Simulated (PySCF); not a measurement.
# FeCl4 (-2): ligand-field states

Aim: compute the ligand-field states of FeCl4 (-2).

Computed with PySCF 2.14.0 and routines of our own; the level stands in each step. Atoms count from 0.

### 1 The starting structure

5 atoms, charge -2, states of the metal's open shell are computed; geometry from: model geometry, bond lengths from ionic radii.

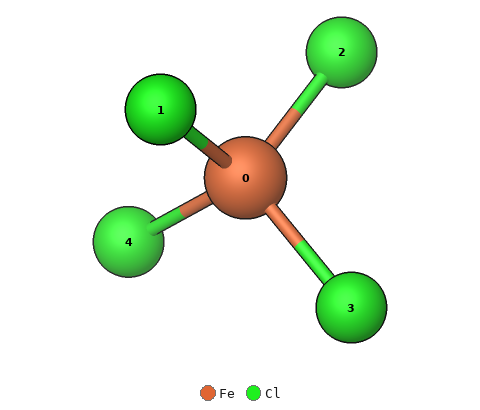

The starting geometry (iron orange, chlorine green); sticks join atoms by distance alone.

### 2 Ligand-field states: state-averaged CASSCF in water

Job settings and geometry (Å):

```
{"job": {"kind": "lf", "basis": {"metal": "x2c-TZVPall", "ligand": "x2c-SVPall"}, "nevpt": true, "solvent": "water"}, "charge": -2, "metal": "Fe", "open_shell": "d6"}
Fe     0.000000     0.000000     0.000000
Cl     1.368320     1.368320     1.368320
Cl    -1.368320    -1.368320     1.368320
Cl    -1.368320     1.368320    -1.368320
Cl     1.368320    -1.368320    -1.368320
```

Method: state-averaged CASSCF of the metal d shell, SC-NEVPT2 on the averaged canonical orbitals, state-interaction spin-orbit coupling.

Run with:

```console
OMP_NUM_THREADS=1 python lf_run.py task.json out
```

One launch serves the whole session: the jobs run in the order shown.

The program printed:

```text
basis functions 120, electrons 96, active (6e, 5o)
stage 1: DIIS on the effective Fock matrix, level shift 0.30
cycle   1  E = -3108.3769749175  dE = -3.108e+03  max|g| = 3.638e+00
cycle   2  E = -3112.8410496850  dE = -4.464e+00  max|g| = 1.863e+00
cycle   3  E = -3114.1302458336  dE = -1.289e+00  max|g| = 1.641e+00
cycle   4  E = -3114.6941575997  dE = -5.639e-01  max|g| = 1.422e-01
cycle   5  E = -3114.7117660556  dE = -1.761e-02  max|g| = 1.043e-01
cycle   6  E = -3114.7098677085  dE =  1.898e-03  max|g| = 7.390e-02
cycle   7  E = -3114.7259765743  dE = -1.611e-02  max|g| = 4.846e-02
cycle   8  E = -3114.7342454999  dE = -8.269e-03  max|g| = 2.402e-02
cycle   9  E = -3114.7332177417  dE =  1.028e-03  max|g| = 3.606e-02
cycle  10  E = -3114.7310748863  dE =  2.143e-03  max|g| = 5.562e-02
cycle  11  E = -3114.7257231144  dE =  5.352e-03  max|g| = 8.071e-02
cycle  12  E = -3114.7073430805  dE =  1.838e-02  max|g| = 1.239e-01
cycle  13  E = -3114.6546616880  dE =  5.268e-02  max|g| = 2.463e-01
cycle  14  E = -3114.5234235612  dE =  1.312e-01  max|g| = 4.063e-01
cycle  15  E = -3114.2392266195  dE =  2.842e-01  max|g| = 6.071e-01
stage 2: quasi-Newton rotations from the point of smallest gradient
cycle  17  E = -3114.7353138016  dE = -1.068e-03  max|g| = 3.215e-02
cycle  18  E = -3114.7356811478  dE = -3.673e-04  max|g| = 5.690e-03
cycle  19  E = -3114.7356965788  dE = -1.543e-05  max|g| = 5.515e-04
cycle  20  E = -3114.7356976970  dE = -1.118e-06  max|g| = 2.554e-04
cycle  21  E = -3114.7356978012  dE = -1.042e-07  max|g| = 3.179e-05
cycle  22  E = -3114.7356978060  dE = -4.745e-09  max|g| = 8.872e-06
converged average energy = -3114.7356978060

 mult deg   label        CASSCF/cm-1   NEVPT2/cm-1
   5   2   5E                  0.0           0.0
   5   3   5T2              2161.6        2888.2
   3   3   3T1             20290.2       18529.1
   3   2   3E              21355.8       20356.5
   3   3   3T1             22558.1       20788.3
   3   3   3T2             22394.6       21388.8
   3   1   3A2             24694.5       22145.8
   3   3   3T1             24447.0       22704.5
   3   3   3T2             25494.6       23641.4
   3   1   3A1             26667.9       24463.5
   3   2   3E              27594.0       25773.9
   3   3   3T1             27396.9       25925.2
   3   3   3T1             27860.7       26030.2
   3   3   3T2             29402.1       28105.4
   1   3   1T2             30888.1       28714.0
   1   2   1E              30773.1       28755.7
   1   3   1T2             32522.6       30441.5
   1   1   1A2             31973.4       30517.1
   1   1   1A1             32774.9       30930.3
   1   3   1T1             32939.0       31320.8
   3   2   3E              35083.7       31500.3
   3   3   3T2             36145.1       32805.7
   1   3   1T2             34126.9       33045.1
   1   2   1E              35103.8       33260.9
   1   2   1E              41294.7       35132.8
   1   1   1A1             37283.7       35796.6
   1   3   1T1             36751.6       35807.6
   1   3   1T2             44070.1       38663.6
   1   1   1A1             41232.5       38969.1
   1   3   1T1             49408.7       44024.1
   1   3   1T2             49764.0       44481.8
   1   1   1A2             49970.1       44795.0
   3   3   3T1             57728.5       50213.4
   3   3   3T2             58557.6       51717.1
   3   1   3A2             58630.1       51723.2
   3   3   3T1             59749.4       52390.6
   1   1   1A1             64389.2       56372.4
   1   3   1T1             65115.0       57328.2
   1   2   1E              65711.0       58132.6
   1   3   1T2             67511.1       60449.7
   1   3   1T2             88328.5       77051.7
   1   2   1E              89449.3       78469.1
   1   1   1A1            114568.6       98995.9

spin-orbit levels / cm-1
      0.00  x1  5E 0.98
     19.64  x3  5E 0.98
     39.29  x2  5E 0.98
     65.02  x3  5E 0.99
     91.60  x1  5E 1.00
   2696.72  x3  5T2 0.99
   2896.90  x3  5T2 0.99
   2914.88  x2  5T2 0.98
   3169.73  x3  5T2 1.00
   3194.03  x3  5T2 0.99
   3220.76  x1  5T2 0.98
  18481.14  x1  3T1 0.99
  18546.21  x3  3T1 0.99
  18612.80  x3  3T1 0.99
  18644.76  x2  3T1 0.99
  20408.72  x3  3E 0.98
  20415.79  x3  3E 0.99
  20533.05  x2  3T1 0.98
  20535.42  x3  3T1 0.98
  21177.46  x3  3T1 0.97
  21294.50  x1  3T2 1.00
  21361.32  x3  3T2 0.98
  21449.28  x1  3T1 0.95 3T1 0.04
  21457.39  x2  3T2 0.95
  21553.90  x3  3T2 0.98
  22183.86  x3  3A2 0.96
```

It took 12 s on 1 thread of Arm Neoverse V1, shared host; peak memory 0.33 GiB.

Key values:

| quantity | value |
| --- | --- |
| spin-orbit constant ζ | 394 cm⁻¹ |

Powder susceptibility:

| T (K) | χT (cm³ K/mol) | μ(eff) |
| --- | --- | --- |
| 2 | 0.532 | 2.06 |
| 5 | 1.320 | 3.25 |
| 10 | 2.317 | 4.30 |
| 20 | 3.064 | 4.95 |
| 30 | 3.289 | 5.13 |
| 50 | 3.422 | 5.23 |
| 75 | 3.462 | 5.26 |
| 100 | 3.473 | 5.27 |
| 150 | 3.484 | 5.28 |
| 200 | 3.494 | 5.29 |
| 250 | 3.505 | 5.29 |
| 300 | 3.517 | 5.30 |

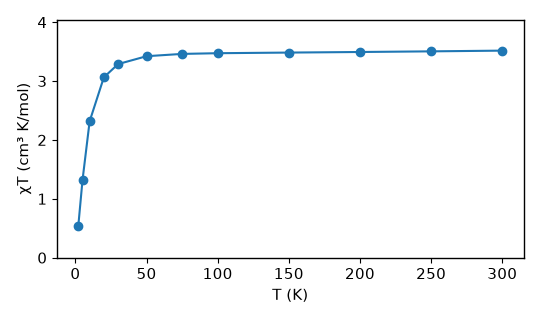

χT against temperature.

### 3 Ligand-field states: state-averaged CASSCF (angle to the S4 axis at 45°) in water

Job settings and geometry (Å):

```
{"job": {"kind": "lf", "basis": {"metal": "x2c-TZVPall", "ligand": "x2c-SVPall"}, "nevpt": true, "solvent": "water", "reuse": true}, "charge": -2, "metal": "Fe", "open_shell": "d6"}
Fe     0.000000     0.000000     0.000000
Cl     1.185000     1.185000     1.675843
Cl    -1.185000    -1.185000     1.675843
Cl    -1.185000     1.185000    -1.675843
Cl     1.185000    -1.185000    -1.675843
```

Method: state-averaged CASSCF of the metal d shell, SC-NEVPT2 on the averaged canonical orbitals, state-interaction spin-orbit coupling.

The program printed:

```text
basis functions 120, electrons 96, active (6e, 5o)
start from the orbitals of the previous structure
stage 1: DIIS on the effective Fock matrix, level shift 0.30
cycle   1  E = -3113.4536363337  dE = -3.113e+03  max|g| = 2.320e+00
cycle   2  E = -3114.5525683394  dE = -1.099e+00  max|g| = 5.494e-01
cycle   3  E = -3114.6631426080  dE = -1.106e-01  max|g| = 1.551e-01
cycle   4  E = -3114.6306115205  dE =  3.253e-02  max|g| = 1.626e-01
cycle   5  E = -3114.6443464513  dE = -1.373e-02  max|g| = 1.667e-01
cycle   6  E = -3114.6597890254  dE = -1.544e-02  max|g| = 1.160e-01
cycle   7  E = -3114.6788103904  dE = -1.902e-02  max|g| = 1.193e-01
cycle   8  E = -3114.6787073155  dE =  1.031e-04  max|g| = 1.438e-01
cycle   9  E = -3114.6705325566  dE =  8.175e-03  max|g| = 1.383e-01
cycle  10  E = -3114.6491621377  dE =  2.137e-02  max|g| = 1.379e-01
cycle  11  E = -3114.5982992734  dE =  5.086e-02  max|g| = 2.324e-01
cycle  12  E = -3114.4683831135  dE =  1.299e-01  max|g| = 4.155e-01
cycle  13  E = -3114.1053730461  dE =  3.630e-01  max|g| = 6.942e-01
cycle  14  E = -3113.1606667735  dE =  9.447e-01  max|g| = 9.458e-01
cycle  15  E = -3112.2250576488  dE =  9.356e-01  max|g| = 1.312e+00
stage 2: quasi-Newton rotations from the point of smallest gradient
cycle  17  E = -3114.7178833477  dE = -5.809e-02  max|g| = 4.491e-02
cycle  18  E = -3114.7189502626  dE = -1.067e-03  max|g| = 6.936e-02
cycle  19  E = -3114.7210522226  dE = -2.102e-03  max|g| = 4.913e-03
cycle  20  E = -3114.7210864280  dE = -3.421e-05  max|g| = 1.198e-03
cycle  21  E = -3114.7210892659  dE = -2.838e-06  max|g| = 3.706e-04
cycle  22  E = -3114.7210895458  dE = -2.799e-07  max|g| = 7.525e-05
cycle  23  E = -3114.7210895604  dE = -1.456e-08  max|g| = 1.993e-05
cycle  24  E = -3114.7210895617  dE = -1.301e-09  max|g| = 3.502e-06
converged average energy = -3114.7210895617

 mult deg   label        CASSCF/cm-1   NEVPT2/cm-1
   5   1   5B1                 0.0           0.0
   5   1   5A1              1206.2        1250.5
   5   1   5B2              1051.2        1386.4
   5   2   5E               3714.9        4769.3
   3   2   3E              20290.1       18199.1
   3   2   3E              21579.0       19284.1
   3   1   3A2             21479.2       20221.7
   3   1   3B1             21783.3       20770.7
   3   1   3A1             21900.3       20910.8
   3   1   3A2             22696.4       21372.4
   3   1   3B2             22478.5       21650.6
   3   1   3A2             24550.8       21683.3
   3   1   3B1             25094.6       22544.8
   3   1   3B2             25166.6       22787.7
   3   2   3E              24550.8       23884.1
   3   2   3E              25400.4       24272.8
   3   1   3A1             27236.7       25087.3
   3   2   3E              26799.6       25295.7
   3   1   3A2             27565.3       25557.7
   3   1   3A1             27591.3       25605.8
   3   2   3E              27733.1       26091.3
   3   2   3E              28760.4       26977.4
   3   1   3B1             28844.5       27101.4
   1   1   1A1             30163.7       27528.4
   3   1   3A2             28849.1       27966.0
   3   1   3B2             29790.0       28266.9
   1   2   1E              30786.5       28384.5
   1   2   1E              31654.4       29105.7
   3   2   3E              30204.6       29135.3
   1   1   1B1             31923.4       30263.6
   1   1   1B2             32448.1       30783.2
   1   1   1A1             33096.1       31209.0
   1   1   1B1             32712.6       31233.6
   1   1   1B2             33764.8       31408.6
   3   1   3A1             35165.4       31441.6
   1   2   1T1             33107.3       31552.5
   1   1   1B1             34891.3       32760.3
   3   1   3B1             36539.1       33364.5
   3   1   3B2             36888.4       33720.7
   3   2   3E              36976.2       33847.2
   1   2   1E              34932.7       33885.2
   1   1   1A1             36312.2       34160.0
   1   2   1E              35445.2       34710.5
   1   1   1A1             40678.6       35315.1
   1   2   1E              36971.9       35838.5
   1   1   1B1             42808.0       36872.1
   1   1   1A1             38294.4       37462.6
   1   1   1A2             38360.1       38056.7
   1   1   1B2             44078.7       38433.7
   1   1   1A1             42249.4       39508.0
   1   2   1E              44868.3       39739.2
   1   1   1A2             48799.1       43176.3
   1   2   1E              49089.1       43447.1
   1   1   1B1             50646.0       45465.9
   1   1   1B2             50739.2       45546.7
   1   2   1E              51632.7       46769.5
   3   2   3E              57243.5       49784.2
   3   1   3A2             57591.3       50407.0
   3   1   3A2             58976.7       51050.7
   3   1   3B1             59505.5       52811.9

spin-orbit levels / cm-1
      0.00  x1  5B1 0.93 5B2 0.06
      0.13  x1  5B1 0.93 5B2 0.07
     75.94  x2  5B1 0.98
    103.04  x1  5B1 1.00
   1307.04  x1  5A1 0.98
   1316.97  x2  5A1 0.98
   1345.44  x1  5A1 0.97
   1349.25  x1  5A1 0.99
   1488.10  x1  5B2 0.97
   1514.69  x2  5B2 0.97
   1590.93  x1  5B2 0.93 5B1 0.06
   1592.98  x1  5B2 0.93 5B1 0.06
   4700.34  x2  5E 1.00
   4812.10  x1  5E 0.99
   4816.23  x1  5E 0.99
   4914.55  x2  5E 0.99
   4988.77  x1  5E 1.00
   5022.72  x1  5E 0.98
   5086.04  x2  5E 0.99
  18183.94  x1  3E 0.98
  18194.00  x1  3E 0.98
  18275.97  x2  3E 0.99
  18331.05  x1  3E 0.93 3E 0.06
  18351.78  x1  3E 0.94 3E 0.06
  19145.31  x1  3E 0.93 3E 0.06
  19164.13  x1  3E 0.93 3E 0.06
  19359.85  x2  3E 0.98
  19565.32  x1  3E 0.93
  19708.47  x1  3E 0.98
  20288.62  x2  3A2 0.95 3A1 0.04
```

Wall time 8.3 s (1 thread of Arm Neoverse V1, shared host); peak memory 0.33 GiB.

From this job:

| quantity | value |
| --- | --- |
| spin-orbit constant ζ | 394 cm⁻¹ |

Powder susceptibility:

| T (K) | χT (cm³ K/mol) | μ(eff) |
| --- | --- | --- |
| 2 | 3.112 | 4.99 |
| 20 | 3.452 | 5.25 |
| 100 | 3.803 | 5.51 |
| 300 | 3.817 | 5.53 |

### 4 Ligand-field states: state-averaged CASSCF (angle to the S4 axis at 50°) in water

Job settings and geometry (Å):

```
{"job": {"kind": "lf", "basis": {"metal": "x2c-TZVPall", "ligand": "x2c-SVPall"}, "nevpt": true, "solvent": "water", "reuse": true}, "charge": -2, "metal": "Fe", "open_shell": "d6"}
Fe     0.000000     0.000000     0.000000
Cl     1.283770     1.283770     1.523407
Cl    -1.283770    -1.283770     1.523407
Cl    -1.283770     1.283770    -1.523407
Cl     1.283770    -1.283770    -1.523407
```

With the program's defaults for keys left out, this is: state-averaged CASSCF of the metal d shell, SC-NEVPT2 on the averaged canonical orbitals, state-interaction spin-orbit coupling.

The program printed:

```text
basis functions 120, electrons 96, active (6e, 5o)
start from the orbitals of the previous structure
stage 1: DIIS on the effective Fock matrix, level shift 0.30
cycle   1  E = -3114.3432412506  dE = -3.114e+03  max|g| = 1.248e+00
cycle   2  E = -3114.6813784335  dE = -3.381e-01  max|g| = 2.922e-01
cycle   3  E = -3114.7189478076  dE = -3.757e-02  max|g| = 8.528e-02
cycle   4  E = -3114.6918311326  dE =  2.712e-02  max|g| = 1.390e-01
cycle   5  E = -3114.6534076763  dE =  3.842e-02  max|g| = 1.983e-01
cycle   6  E = -3114.5786837043  dE =  7.472e-02  max|g| = 2.812e-01
cycle   7  E = -3114.5352604359  dE =  4.342e-02  max|g| = 3.073e-01
cycle   8  E = -3114.4563793113  dE =  7.888e-02  max|g| = 3.824e-01
cycle   9  E = -3114.4209678940  dE =  3.541e-02  max|g| = 3.690e-01
cycle  10  E = -3114.2936018303  dE =  1.274e-01  max|g| = 4.436e-01
cycle  11  E = -3114.0808824682  dE =  2.127e-01  max|g| = 4.905e-01
cycle  12  E = -3113.6784983954  dE =  4.024e-01  max|g| = 6.489e-01
cycle  13  E = -3113.1159427608  dE =  5.626e-01  max|g| = 8.882e-01
cycle  14  E = -3112.6714425165  dE =  4.445e-01  max|g| = 1.073e+00
cycle  15  E = -3112.3146606880  dE =  3.568e-01  max|g| = 1.167e+00
stage 2: quasi-Newton rotations from the point of smallest gradient
cycle  17  E = -3114.7319755807  dE = -1.303e-02  max|g| = 2.069e-02
cycle  18  E = -3114.7327998151  dE = -8.242e-04  max|g| = 9.026e-03
cycle  19  E = -3114.7328361392  dE = -3.632e-05  max|g| = 7.283e-03
cycle  20  E = -3114.7328565457  dE = -2.041e-05  max|g| = 4.784e-04
cycle  21  E = -3114.7328570072  dE = -4.615e-07  max|g| = 1.165e-04
cycle  22  E = -3114.7328570358  dE = -2.868e-08  max|g| = 2.628e-05
cycle  23  E = -3114.7328570373  dE = -1.460e-09  max|g| = 5.475e-06
converged average energy = -3114.7328570373

 mult deg   label        CASSCF/cm-1   NEVPT2/cm-1
   5   1   5B1                 0.0           0.0
   5   1   5A1               642.0         685.5
   5   1   5B2              1568.8        2087.1
   5   2   5E               2963.7        3847.9
   3   2   3E              20328.1       18407.5
   3   1   3A2             20997.1       19575.4
   3   2   3E              22053.0       20217.3
   3   1   3B1             21610.0       20612.0
   3   1   3A1             21679.8       20710.1
   3   1   3A2             22704.7       21166.6
   3   1   3B2             22505.8       21636.7
   3   1   3A2             24422.9       22057.4
   3   1   3B1             24951.2       22417.4
   3   2   3E              23589.4       22587.2
   3   1   3B2             25290.3       23138.1
   3   2   3E              24961.9       23542.5
   3   2   3E              26168.3       24483.9
   3   1   3A1             26978.6       24803.2
   3   1   3A1             27581.8       25698.7
   3   1   3A2             27635.6       25728.0
   3   2   3E              27560.8       26026.7
   3   1   3B1             28271.2       26523.4
   3   2   3E              28382.4       26596.7
   3   1   3A2             28180.9       26971.2
   3   1   3B2             29652.4       28273.5
   1   1   1A1             30544.2       28285.7
   3   2   3E              29778.7       28571.3
   1   2   1E              30875.5       28591.9
   1   1   1B1             31470.0       29653.3
   1   1   1B2             31757.7       29868.7
   1   2   1E              32151.5       29928.4
   1   1   1B1             32315.6       30871.0
   1   1   1B2             32981.7       31123.9
   1   1   1A1             33001.3       31152.6
   1   1   1A2             33052.0       31321.9
   3   1   3A1             35095.7       31423.8
   1   1   1B2             33770.5       32240.0
   3   1   3B1             35810.0       32426.3
   1   2   1E              33933.2       32547.8
   1   1   1B1             34988.0       33003.4
   3   1   3B2             36461.7       33170.7
   3   2   3E              36552.1       33293.2
   1   2   1E              34820.2       33913.2
   1   1   1A1             35864.8       34073.5
   1   1   1A1             40886.2       35447.6
   1   2   1E              36856.4       35813.7
   1   1   1B1             42170.2       36143.5
   1   1   1A1             37693.9       36378.7
   1   1   1A2             37578.3       36948.3
   1   1   1B2             44112.7       38580.5
   1   1   1A1             41757.7       38822.6
   1   2   1E              44505.4       39224.5
   1   1   1A2             49091.9       43582.1
   1   2   1E              49345.7       43863.5
   1   1   1B2             50274.0       45051.9
   1   1   1B1             50308.8       45146.1
   1   2   1E              50680.1       45596.2
   3   2   3E              57584.3       50120.3
   3   1   3A2             57897.2       50642.5
   3   1   3A2             59115.1       51369.3

spin-orbit levels / cm-1
      0.00  x1  5B1 0.97 5B2 0.03
      0.36  x1  5B1 0.97 5B2 0.03
     50.99  x2  5B1 0.99
     68.38  x1  5B1 0.99
    707.87  x1  5A1 0.98
    718.68  x2  5A1 0.98
    750.35  x1  5A1 0.99
    751.61  x1  5A1 0.99
   2138.79  x1  5B2 0.98
   2159.97  x2  5B2 0.97
   2222.08  x1  5B2 0.96 5B1 0.03
   2222.88  x1  5B2 0.96 5B1 0.03
   3755.20  x2  5E 0.99
   3865.42  x1  5E 0.99
   3881.62  x1  5E 0.97
   3973.89  x2  5E 0.98
   4042.45  x1  5E 0.99
   4081.68  x1  5E 0.98
   4135.77  x2  5E 0.99
  18386.68  x1  3E 0.98
  18402.15  x1  3E 0.99
  18454.15  x2  3E 0.99
  18504.86  x1  3E 0.98
  18528.28  x1  3E 0.98
  19622.03  x2  3A2 0.98
  19652.04  x1  3A2 0.99
  20054.69  x1  3E 0.97
  20073.80  x1  3E 0.97
  20229.37  x2  3E 0.93 3A2 0.05
  20359.84  x1  3E 0.86 3A2 0.13
```

Run time: 8.3 s. Hardware: 1 thread of Arm Neoverse V1, shared host; peak memory 0.33 GiB.

From this job:

| quantity | value |
| --- | --- |
| spin-orbit constant ζ | 394 cm⁻¹ |

Powder susceptibility:

| T (K) | χT (cm³ K/mol) | μ(eff) |
| --- | --- | --- |
| 2 | 2.777 | 4.71 |
| 20 | 3.266 | 5.11 |
| 100 | 3.564 | 5.34 |
| 300 | 3.602 | 5.37 |

(Continued in part 2 of 3.)
